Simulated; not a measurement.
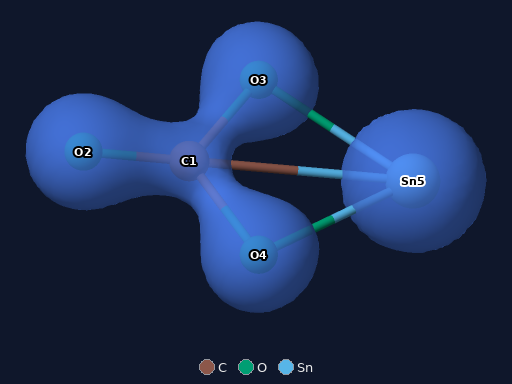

Figure. CO3Sn (SMILES [O-][C]12[O][Sn]1=[O+]2). Isosurface of the electron density at 1.5 e/Å³ (blue), seen at a tilt.

Geometry: r2SCAN-D4/def2-SVP; core potentials replace the inner electrons of Sn.

Level of theory: isolated molecule in a Gaussian basis; Kohn-Sham density functional theory, functional PBE0.

```csv
atom,x (Å),y (Å),z (Å)
C,-0.1247,-0.5359,0.4187
O,-0.3195,-1.7140,0.4671
O,1.0679,0.0510,0.1107
O,-1.0613,0.4257,0.6632
Sn,0.2870,1.9539,0.3165
```

> Which contacts does the surface bridge?

At this value the surface falls into two separate pieces. It bridges the sampled C–O (1.20 Å) and C–O (1.36 Å) contacts, where the density stays above the isovalue. It is pinched off along the sampled Sn–O (2.07 Å) and C–Sn (2.53 Å) contacts. On the grid the lowest density along these lines, outside the cores, is 3 e/Å³ (C–O, 1.20 Å), 0.68 e/Å³ (Sn–O, 2.07 Å), 0.37 e/Å³ (C–Sn, 2.53 Å) and 2.1 e/Å³ (C–O, 1.36 Å).

Run time: the run behind this (5 atoms in its input) took 14 s of wall time on one thread of Arm Neoverse V1. The command was `dft run input.yaml --threads 1 --pin off --max-ram 2610MiB --events-out events.jsonl --progress --plain --runs-dir runs`. The host was shared with other jobs. The program was a development build.
